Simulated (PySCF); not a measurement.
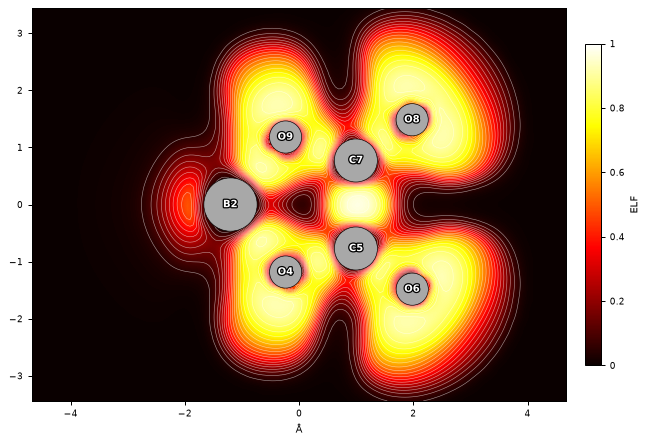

The picture shows: C4H6BO4 (charge −1). Electron localisation function on the plane of atoms O4, B2 and O9. Grey discs cover the atomic cores.

Geometry: GFN2-xTB.

The calculation used PBE0/def2-SVPD, SCF density, gas phase in PySCF.

```xyz
15

C    -0.7086   -0.2827    1.6335
B    -0.2629    0.0517    0.0984
C    -1.4515    0.7033   -0.8125
O     0.2868   -1.2033   -0.5736
C     1.5354   -1.0462   -0.8894
O     2.2387   -1.8753   -1.4361
C     1.9757    0.3652   -0.4538
O     3.0863    0.8415   -0.5980
O     0.9619    0.9620    0.0933
H    -1.5325   -0.9927    1.6546
H     0.1129   -0.7142    2.2028
H    -1.0312    0.6177    2.1517
H    -1.8007    1.6409   -0.3852
H    -1.1111    0.9094   -1.8258
H    -2.3036    0.0306   -0.8817
```

**What does the map show?**

The plane passes through B, O and C nuclei.
C–O (1.22 Å): the ELF peaks at about 0.85 between the atoms: a short, multiple covalent bond.
B–O (1.53 Å): the ELF peaks at about 0.90 between the atoms, as expected for a polar covalent bond.
C–C (1.54 Å): the ELF peaks at about 0.95 between the atoms, as expected for a covalent bond.
C–O (1.30 Å): the ELF peaks at about 0.90 between the atoms, as expected for a short, strongly polar bond.
The ELF also peaks beside O6, O4, O8 and O9, away from the bonds: lone-pair regions.

Cost: the TDDFT PBE0/def2-SVPD run behind this (15 atoms in its input) took 41 s of wall time on one thread of Arm Neoverse V2, with a peak memory of 0.91 GiB. The host was shared with other jobs, which can slow a run.
